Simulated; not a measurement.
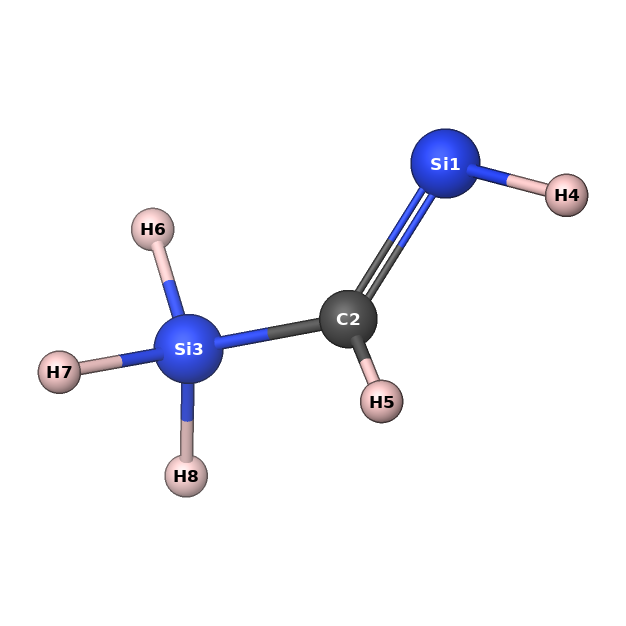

The atoms are numbered. Charge −1, singlet. Computed geometry: PBE0-D4/def2-TZVPD optimisation. No frequency run is at hand to confirm it as a minimum.

> Describe the coordination of atom 1.

Si1 has 2 neighbours (C2 at 1.77, H4 at 1.56 Å); the arrangement is bent.

> Describe the coordination of atom 2.

C2 has 3 neighbours (Si1 at 1.77, Si3 at 1.81, H5 at 1.09 Å); the arrangement is trigonal planar.

> How are the neighbours of atom 3 arranged?

Si3 has 4 neighbours (C2 at 1.81, H6 at 1.50, H7 at 1.51, H8 at 1.51 Å); the arrangement is tetrahedral.

Time and hardware: the PBE0-D4/def2-TZVPD relaxation behind this (8 atoms in its input) took 42 s of wall time on 2 threads of Arm Neoverse V2. The host was shared, so the time is rough. The program was a development build.
